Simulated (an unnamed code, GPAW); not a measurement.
# Optical response of Ca3SiS (model structure)

Aim: the dielectric function of Ca3SiS (model structure), and the optical constants that follow from it. The cell was made here by substitution or stacking, whether or not such a phase is known. It was built so: All Ge replaced by Si and O replaced by S in the Pm-3m structure of Ca3GeO. The cell is first relaxed with the unnamed code.

Calculated with GPAW 26.7.0; DFT, PBE, plane-wave PAW (GPAW data sets), scalar-relativistic, RPA, optical limit.

## (1) Starting point

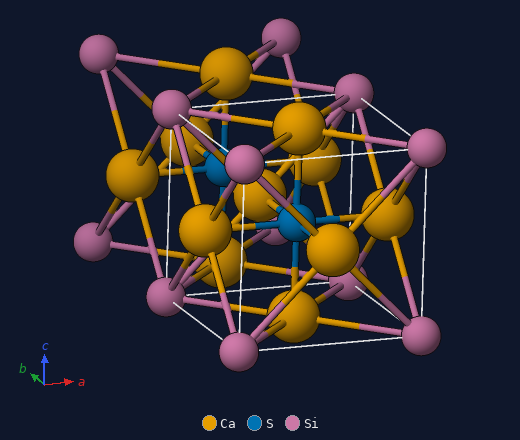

The starting structure, seen slightly off an axis (calcium orange, sulfur blue, silicon pink). 1×2×1 cells are drawn. Some periodic images of atoms are drawn too.

## (2) Relaxation

Spectra hang on bond lengths, so the cell is first brought to its minimum.

This step: DFT, PBE, plane-wave PAW, default files, scalar-relativistic, relaxation (unnamed code).

input.yaml reads:

```yaml
crystal:
  lattice:
    - [4.90678992, 0.0, 0.0]
    - [0.0, 4.90678992, 0.0]
    - [0.0, 0.0, 4.90678992]
  atoms:
    - { symbol: Ca, position: [0.5, 0.0, 0.5] }
    - { symbol: Ca, position: [0.0, 0.5, 0.5] }
    - { symbol: Ca, position: [0.5, 0.5, 0.0] }
    - { symbol: S, position: [0.5, 0.5, 0.5] }
    - { symbol: Si, position: [0.0, 0.0, 0.0] }
kpoints:
  mp_grid: { grid: [5, 5, 5] }
scf:
  occupations: { method: fermi_dirac, width: 0.05 }
hamiltonian:
  xc: pbe
output:
  forces: true
  stress: true
  write_density: true
  write_potential: true
  elf: true
  volumetric_format: npy
relax:
  f_tol: 0.02
  max_steps: 50
  cell: {}
```

Started as:

```bash
$ dft run input.yaml --threads 1 --pin off --max-ram 4096MiB --backend cpu --events-out ev --progress --plain --runs-dir out
```

Numbers of over 12 decimals in the logs are rounded to 6 here.

The log of the run:

```text
Engine: dft, x86_64-unknown-linux-gnu
Pseudopotentials: kind: paw
Pseudopotential: Ca, paw, valence charge 10, recommended cutoff 420 eV (normal), Ca.paw
Pseudopotential: S, paw, valence charge 6, recommended cutoff 420 eV (normal), S.paw
Pseudopotential: Si, paw, valence charge 4, recommended cutoff 420 eV (normal), Si.paw
Functional definition: PBE
  parameter kappa = 0.804
  parameter beta = 0.066725
  exchange = pbe_x(kappa = kappa, mu = beta*pi^2/3)
  correlation = pbe_c(beta = beta)
Crystal: 5 atoms, lattice volume = 118.139 Å³
Basis set: ecut = 420 eV, 2325 PW (Γ), exchange–correlation on 72×72×72 points (8 copies of the dense FFT grid, shifted against one another)
Bands: 25, of which v1, the nominal top of the filled ones, is band 20 counted from 1 (19 counted from 0)
Symmetry: 48 space group operations
Space group: Pm-3m (ITA 221), of the structure as read, at distance tolerance 4.9e-5 Å
k-points: 10 of 125
Non-local potential: Ca, projectors of the file, l = 0: 3, l = 1: 2, l = 2: 2
Non-local potential: S, projectors of the file, l = 0: 2, l = 1: 2, l = 2: 2
Non-local potential: Si, projectors of the file, l = 0: 2, l = 1: 2, l = 2: 2
PAW form: soft (Blöchl's): semilocal exchange-correlation on the pseudo side does not see the compensation charge
PAW one-centre angular grid: Ca, 110 points (default); XC on 64 Gauss nodes
PAW one-centre angular grid: S, 110 points (default); XC on 64 Gauss nodes
PAW one-centre angular grid: Si, 110 points (default); XC on 64 Gauss nodes
Initial density: superposition of atomic densities (neutral atoms: chi_scale 0, normalization atom), corrected by the library's trained network
Initial wavefunctions: pseudopotential atomic-orbital guess
Functional: x = pbe(κ = 0.804, μ = 0.219515), c = pbe(β = 0.066725)
SCF iter   1: F=—  HF=-6991.791742 eV  |F-HF|=—  |Δ(HF+E_count)|=         —  Δρ=2.26e-3  dr2=1.57e-2  ethr=1.77e-3  ⟨swp⟩=10.0  Hψ=3154  notcnv=0
automatic band count: the SCF goes on with 30 bands, as 25 were too few: the levels above may hold too much charge
preconditioner: auto → Kerker (q_TF=auto, 2.278 Å⁻¹)  [metal: Δε(μ)=0.101 eV  Ē_g=6.244 eV  σ=0.050 eV  W_gap=0.43  n_scr=26 (ndim 8)  ℏωp=12.8 eV  f_vac=0.000  D(μ)=0.59/eV (n_scr^D=0)]
SCF iter   2: F=—  HF=-6991.788655 eV  |F-HF|=—  |Δ(HF+E_count)|=   3.09e-3  Δρ=1.41e-3  dr2=6.39e-3  ethr=3.93e-5  ⟨swp⟩=2.0  Hψ=414  notcnv=0  defer=5
SCF iter   3: F=—  HF=-6991.787161 eV  |F-HF|=—  |Δ(HF+E_count)|=   1.49e-3  Δρ=5.05e-4  dr2=4.86e-4  ethr=1.60e-5  ⟨swp⟩=2.0  Hψ=359  notcnv=0  defer=7
SCF iter   4: F=—  HF=-6991.787090 eV  |F-HF|=—  |Δ(HF+E_count)|=   7.13e-5  Δρ=1.68e-4  dr2=7.47e-5  ethr=1.21e-6  ⟨swp⟩=2.0  Hψ=349  notcnv=0  defer=7
SCF iter   5: F=—  HF=-6991.787085 eV  |F-HF|=—  |Δ(HF+E_count)|=   4.50e-6  Δρ=4.08e-5  dr2=3.04e-6  ethr=1.87e-7  ⟨swp⟩=2.9  Hψ=461  notcnv=0  defer=7
SCF iter   6: F=—  HF=-6991.787086 eV  |F-HF|=—  |Δ(HF+E_count)|=   5.96e-7  Δρ=1.39e-5  dr2=3.35e-7  ethr=7.60e-9  ⟨swp⟩=2.8  Hψ=428  notcnv=0  defer=7
SCF iter   7: F=-6991.787086 eV  HF=-6991.787086 eV  |F-HF|=4.88e-10  |Δ(HF+E_count)|=   8.73e-8  Δρ=3.34e-6  dr2=1.92e-8  ethr=2.50e-10  ⟨swp⟩=7.7  Hψ=1462  notcnv=0
SCF 1 converged in 7 iterations: F = -6991.787086 eV  dr2 = 1.92e-8
  greatest PAW one-centre occupation: 0.995 electrons in one spin orbital (limit 2), on the Ca atom at site 2 (counted from 0), in its partial waves of l = 0
relax step   1: F+E_penalty+E_count = -6991.78708595 eV  Δ(F+E_penalty+E_count) = +0.000e0 eV  max|allowed force component| = 2.824e-29 eV/Å  Δτ_max = 0.0000 Å  P = +11.699 GPa  Ω = 118.139 Å³  (7 SCF iters, dr2 threshold 1.00e-7 eV, accepted)
Crystal: 5 atoms, lattice volume = 136.273 Å³
Basis set: ecut = 420 eV, 2601 PW (Γ), exchange–correlation on 72×72×72 points (8 copies of the dense FFT grid, shifted against one another)
Bands: 30, of which v1, the nominal top of the filled ones, is band 20 counted from 1 (19 counted from 0)
Initial density: handed on by an earlier stage of this run
Initial wavefunctions: those handed on with the density
iter 1 solved again at ethr=4.10e-4 eV; its pass at ethr=3.10e-3 eV (dr2=1.64e-1 eV) is discarded
SCF iter   1: F=—  HF=-6992.553689 eV  |F-HF|=—  |Δ(HF+E_count)|=         —  Δρ=5.49e-3  dr2=1.61e-1  ethr=4.10e-4  ⟨swp⟩=1.3  Hψ=1770  notcnv=0
preconditioner: auto → Resta (q_TF=auto, 2.224 Å⁻¹)  ε∞=5.0  [insulator: Δε(μ)=0.268 eV  Ē_g=5.916 eV  σ=0.050 eV  W_gap=0.87  n_scr=26 (ndim 8)  ℏωp=11.9 eV  f_vac=0.000  D(μ)=0.13/eV (n_scr^D=0)  ε∞_Penn≈5.0]
SCF iter   2: F=—  HF=-6992.517374 eV  |F-HF|=—  |Δ(HF+E_count)|=   3.63e-2  Δρ=2.23e-3  dr2=1.88e-2  ethr=4.03e-4  ⟨swp⟩=2.4  Hψ=435  notcnv=0
SCF iter   3: F=—  HF=-6992.514526 eV  |F-HF|=—  |Δ(HF+E_count)|=   2.85e-3  Δρ=1.08e-3  dr2=2.60e-3  ethr=4.71e-5  ⟨swp⟩=2.0  Hψ=449  notcnv=0  defer=7
SCF iter   4: F=—  HF=-6992.514723 eV  |F-HF|=—  |Δ(HF+E_count)|=   1.97e-4  Δρ=1.71e-4  dr2=7.27e-5  ethr=6.50e-6  ⟨swp⟩=2.0  Hψ=348  notcnv=0  defer=8
SCF iter   5: F=—  HF=-6992.514581 eV  |F-HF|=—  |Δ(HF+E_count)|=   1.42e-4  Δρ=4.81e-5  dr2=3.42e-6  ethr=1.82e-7  ⟨swp⟩=3.0  Hψ=471  notcnv=0  defer=8
SCF iter   6: F=-6992.514582 eV  HF=-6992.514582 eV  |F-HF|=7.13e-8  |Δ(HF+E_count)|=   1.07e-6  Δρ=9.18e-6  dr2=1.47e-7  ethr=1.25e-9  ⟨swp⟩=8.5  Hψ=1644  notcnv=0
SCF 2 converged in 6 iterations: F = -6992.514582 eV  dr2 = 1.47e-7
  greatest PAW one-centre occupation: 0.995 electrons in one spin orbital (limit 2), on the Ca atom at site 1 (counted from 0), in its partial waves of l = 0
relax step   2: F+E_penalty+E_count = -6992.51458219 eV  Δ(F+E_penalty+E_count) = -7.275e-1 eV  max|allowed force component| = 2.277e-29 eV/Å  Δτ_max = 0.0000 Å  P = +2.232 GPa  Ω = 136.273 Å³  energy of the carried Pulay correction = -9.886e-4 eV  (6 SCF iters, dr2 threshold 5.00e-7 eV, accepted)
Crystal: 5 atoms, lattice volume = 141.380 Å³
Basis set: ecut = 420 eV, 2777 PW (Γ), exchange–correlation on 72×72×72 points (8 copies of the dense FFT grid, shifted against one another)
iter 1 solved again at ethr=1.98e-5 eV; its pass at ethr=3.10e-3 eV (dr2=7.93e-3 eV) is discarded
SCF iter   1: F=—  HF=-6992.559214 eV  |F-HF|=—  |Δ(HF+E_count)|=         —  Δρ=1.21e-3  dr2=7.80e-3  ethr=1.98e-5  ⟨swp⟩=1.9  Hψ=1656  notcnv=0
preconditioner: auto → Resta (q_TF=auto, 2.211 Å⁻¹)  ε∞=5.1  [insulator: Δε(μ)=0.172 eV  Ē_g=5.789 eV  σ=0.050 eV  W_gap=0.68  n_scr=26 (ndim 8)  ℏωp=11.7 eV  f_vac=0.000  D(μ)=0.35/eV (n_scr^D=0)  ε∞_Penn≈5.1]
SCF iter   2: F=—  HF=-6992.557571 eV  |F-HF|=—  |Δ(HF+E_count)|=   1.64e-3  Δρ=5.11e-4  dr2=7.75e-4  ethr=1.95e-5  ⟨swp⟩=2.0  Hψ=330  notcnv=0
SCF iter   3: F=—  HF=-6992.557504 eV  |F-HF|=—  |Δ(HF+E_count)|=   6.73e-5  Δρ=2.65e-4  dr2=1.53e-4  ethr=1.94e-6  ⟨swp⟩=2.0  Hψ=331  notcnv=0
SCF iter   4: F=—  HF=-6992.557303 eV  |F-HF|=—  |Δ(HF+E_count)|=   2.01e-4  Δρ=3.59e-5  dr2=3.07e-6  ethr=3.82e-7  ⟨swp⟩=2.1  Hψ=392  notcnv=0
SCF iter   5: F=-6992.557304 eV  HF=-6992.557304 eV  |F-HF|=1.72e-8  |Δ(HF+E_count)|=   1.36e-6  Δρ=9.30e-6  dr2=1.43e-7  ethr=1.25e-9  ⟨swp⟩=8.7  Hψ=1731  notcnv=0
SCF 3 converged in 5 iterations: F = -6992.557304 eV  dr2 = 1.43e-7
  greatest PAW one-centre occupation: 0.995 electrons in one spin orbital (limit 2), on the Ca atom at site 0 (counted from 0), in its partial waves of l = 0
relax step   3: F+E_penalty+E_count = -6992.55730441 eV  Δ(F+E_penalty+E_count) = -4.272e-2 eV  max|allowed force component| = 9.624e-30 eV/Å  Δτ_max = 0.0000 Å  P = +0.516 GPa  Ω = 141.380 Å³  energy of the carried Pulay correction = -1.242e-3 eV  (5 SCF iters, dr2 threshold 5.00e-7 eV, accepted)
[...]
relax step   4: F+E_penalty+E_count = -6992.55998707 eV  Δ(F+E_penalty+E_count) = -2.683e-3 eV  max|allowed force component| = 5.719e-30 eV/Å  Δτ_max = 0.0000 Å  P = +0.036 GPa  Ω = 142.993 Å³  energy of the carried Pulay correction = -1.320e-3 eV  (4 SCF iters, dr2 threshold 5.00e-7 eV, accepted)
[...]
relax step   5: F+E_penalty+E_count = -6992.56274402 eV  Δ(F+E_penalty+E_count) = -2.757e-3 eV  max|allowed force component| = 8.309e-30 eV/Å  Δτ_max = 0.0000 Å  P = +0.061 GPa  Ω = 142.993 Å³  stress off target by 6.13e-2 GPa  SCF on the basis re-selected at this cell (its energy is not comparable with the rows above)  (7 SCF iters)
[...]
relax step   6: F+E_penalty+E_count = -6992.56277422 eV  Δ(F+E_penalty+E_count) = -3.020e-5 eV  max|allowed force component| = 3.634e-29 eV/Å  Δτ_max = 0.0000 Å  P = +0.002 GPa  Ω = 143.202 Å³  energy of the carried Pulay correction = -1.074e-5 eV  (5 SCF iters, dr2 threshold 9.40e-9 eV, accepted)
iter 1 solved again at ethr=2.37e-6 eV; its pass at ethr=3.10e-3 eV (dr2=9.49e-4 eV) is discarded
SCF iter   1: F=—  HF=-6992.563039 eV  |F-HF|=—  |Δ(HF+E_count)|=         —  Δρ=6.01e-6  dr2=2.39e-8  ethr=2.37e-6  ⟨swp⟩=2.5  Hψ=2390  notcnv=0
eigensolver tolerance schedule: the retry pair's looser diagonalisation over-reported the residual by 39611.02 of it (diagonalisation noise at an unbounded share of the residual, at the tolerance the schedule requests for it); recorded, not acted on — ethr = c·dr2/N_el stays at c = 1.0e-1
preconditioner: auto → Resta (q_TF=auto, 2.206 Å⁻¹)  ε∞=5.1  [insulator: Δε(μ)=0.136 eV  Ē_g=5.741 eV  σ=0.050 eV  W_gap=0.57  n_scr=26 (ndim 8)  ℏωp=11.6 eV  f_vac=0.000  D(μ)=0.44/eV (n_scr^D=0)  ε∞_Penn≈5.1]
SCF iter   2: F=—  HF=-6992.562796 eV  |F-HF|=—  |Δ(HF+E_count)|=   2.44e-4  Δρ=3.14e-6  dr2=9.18e-9  ethr=5.99e-11  ⟨swp⟩=3.5  Hψ=687  notcnv=0
SCF iter   3: F=—  HF=-6992.562796 eV  |F-HF|=—  |Δ(HF+E_count)|=   1.79e-9  Δρ=2.13e-6  dr2=3.35e-9  ethr=2.29e-11  ⟨swp⟩=2.0  Hψ=329  notcnv=0
SCF iter   4: F=—  HF=-6992.562796 eV  |F-HF|=—  |Δ(HF+E_count)|=   2.89e-9  Δρ=2.87e-7  dr2=1.19e-10  ethr=8.38e-12  ⟨swp⟩=2.1  Hψ=484  notcnv=0
SCF iter   5: F=-6992.562796 eV  HF=-6992.562796 eV  |F-HF|=1.73e-11  |Δ(HF+E_count)|=  4.55e-11  Δρ=2.27e-7  dr2=4.85e-11  ethr=1.00e-12  ⟨swp⟩=8.4  Hψ=1372  notcnv=0
SCF 7 converged in 5 iterations: F = -6992.562796 eV  dr2 = 4.85e-11
relax step   7: F+E_penalty+E_count = -6992.56279559 eV  Δ(F+E_penalty+E_count) = -2.137e-5 eV  max|allowed force component| = 3.329e-29 eV/Å  Δτ_max = 0.0000 Å  P = +0.002 GPa  Ω = 143.202 Å³  stress off target by 1.62e-3 GPa  SCF on the basis re-selected at this cell (its energy is not comparable with the rows above)  (5 SCF iters)
basis re-selected at this cell: Δ(F+E_penalty+E_count) = -2.137e-5 eV, ΔP = -0.000 GPa vs the last step (what re-selecting the basis moved, of the pressure what is left beyond the Pulay correction that the steps carried, after the strain that the cell walked since its last selection, with what the two solves' SCF thresholds leave and, on support functions, any second-order correction that the steps lacked; it is no m [...]
SCF converged after 5 iterations
Free energy (F): -6992.562796 eV
Harris-Foulkes:  -6992.562796 eV  (|F-HF|=1.73e-11)
Internal energy: -6992.558981 eV  (E = F + TS)
E sigma→0 (E₀):  -6992.560888 eV
Entropy (-TS):   -0.003814 eV (-0.763 meV/atom)
Fermi energy:    6.655789 eV
--- Per-component energies (eV) ---
  E_band       = -479.086929
  E_kinetic    = 980.663437
  E_local      = -2779.085568  (includes V_loc(G=0)·N_el)
  E_nonlocal   = 243.995335
  E_hartree    = 961.713470
  E_xc         = -563.839870
  E_vxc        = -647.516849  (∫ρ·V_xc dr)
  E_paw        = -3687.699054  (= ΣΔE_a)
  E_vpaw       = -200.570225  (= ΣTr[D̂ρ^β])
  E_aug_tail   = -0.000010  (compensation charges beyond the density's cutoff)
  E_ewald      = -2148.306721
  E_smearing   = -0.003814  (= −TS)
  E_closure    = -0.000000  (closes the sum)
  Σ components = -6992.562796   (vs F -6992.562796, Δ=0.00e0)
--- Forces (eV/Å), atoms counted from 1 ---
  atom   1  Ca     0.00000000     0.00000000    -0.00000000
  atom   2  Ca     0.00000000    -0.00000000    -0.00000000
  atom   3  Ca     0.00000000     0.00000000     0.00000000
  atom   4  S     -0.00000000     0.00000000    -0.00000000
  atom   5  Si     0.00000000     0.00000000     0.00000000
  max |Σ_I F_I| component: 8.60e-29 eV/Å
--- Stress (GPa, compression-positive) ---
        0.001621      -0.000000      -0.000000
       -0.000000       0.001621       0.000000
       -0.000000       0.000000       0.001621
  P = ⅓ Tr σ = 0.0016 GPa (0.016 kbar)
--- Band table (eV; the first three rows and the last of 10) ---
  k-point 0: bands = [... 16 lower, 2.2433, 6.6102, 6.6102, 6.6102, 6.7464, 6.7464, 6.7464, 6.7576, ... 6 higher]
  k-point 1: bands = [... 16 lower, 2.2012, 5.2532, 6.1066, 6.1066, 6.8299, 6.9925, 7.1903, 7.5371, ... 6 higher]
  k-point 2: bands = [... 16 lower, 2.1356, 4.2993, 5.8326, 5.8326, 6.9898, 7.5369, 7.8019, 8.4901, ... 6 higher]
  k-point 9: bands = [... 16 lower, 0.9891, 5.1504, 5.1966, 5.1966, 7.7363, 7.8281, 7.8281, 8.7376, ... 6 higher]
--- Relaxed structure (5 steps of the walk, 5 accepted, 2 SCFs on fresh bases) ---
  F+E_penalty+E_count = -6992.56279559 eV   max|allowed force component| = 3.329e-29 eV/Å   (the final SCF, on the basis selected at the relaxed cell)
  cell:  # Å, volume = 143.2017 Å³
    - [5.231779, 0, 0]
    - [0, 5.231779, 0.0]
    - [0, 0.0, 5.231779]
  atoms:
    - { symbol: Ca, position: [0.500000, 0, 0.500000] }
    - { symbol: Ca, position: [0, 0.500000, 0.500000] }
    - { symbol: Ca, position: [0.500000, 0.500000, 0] }
    - { symbol: S, position: [0.500000, 0.500000, 0.500000] }
    - { symbol: Si, position: [0, 0, 0] }
```

It took 23 s on 1 thread of Intel Xeon Platinum 8488C (Sapphire Rapids), shared host; peak memory 0.45 GiB.

Relaxation path:

| step | energy less that of the first step (eV) | largest force component (eV/Å) | pressure (GPa) | volume (Å³) |
| --- | --- | --- | --- | --- |
| 1 | 0.0000 | 0.0000 | 11.70 | 118.14 |
| 2 | -0.7275 | 0.0000 | 2.23 | 136.27 |
| 3 | -0.7702 | 0.0000 | 0.52 | 141.38 |
| 4 | -0.7729 | 0.0000 | 0.04 | 142.99 |
| 5* | -0.7757 | 0.0000 | 0.06 | 142.99 |
| 6 | -0.7757 | 0.0000 | 0.00 | 143.20 |
| 7* | -0.7757 | 0.0000 | 0.00 | 143.20 |

Relaxation steps marked * repeat the geometry before them on a plane-wave basis chosen anew for their cell, so energy and pressure can jump there.

The run keeps the 48 symmetry operations that it works with, so distortions that break them were not tested.

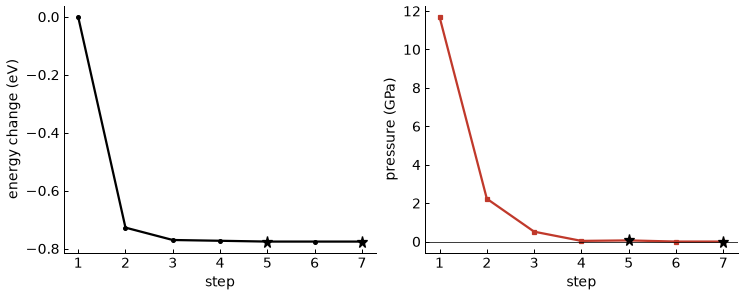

Energy and pressure along the relaxation. Stars mark steps on a basis chosen anew.

```
conventional cell, symmetrised  before  after   change
                         a (Å)   4.907  5.232   +6.6 %
                         b (Å)   4.907  5.232   +6.6 %
                         c (Å)   4.907  5.232   +6.6 %
              volume (Å³/atom)   23.63  28.64  +21.2 %
```

The relaxed structure:

```xyz
5
Lattice="5.2318 0.0000 0.0000 0.0000 5.2318 0.0000 0.0000 0.0000 5.2318" Properties=species:S:1:pos:R:3 pbc="T T T"
Ca    2.6159    0.0000    2.6159
Ca    0.0000    2.6159    2.6159
Ca    2.6159    2.6159    0.0000
S     2.6159    2.6159    2.6159
Si    0.0000    0.0000    0.0000
```

The relaxation ends with a pressure of 0.00 GPa.

(Part 1 of 3 ends here.)

[Machine, clock and banner lines and Python warnings are left out of the logs.]

[Logs are printed without paths, hosts, clocks, repeated set-up lines and the standing remarks that a program may print on its own settings, such as how far it seeks lower states.]

[Hosts, paths, dates, database ids (printed as entryN), source tags and the programs' standing remarks are cut or masked in the printed files.]
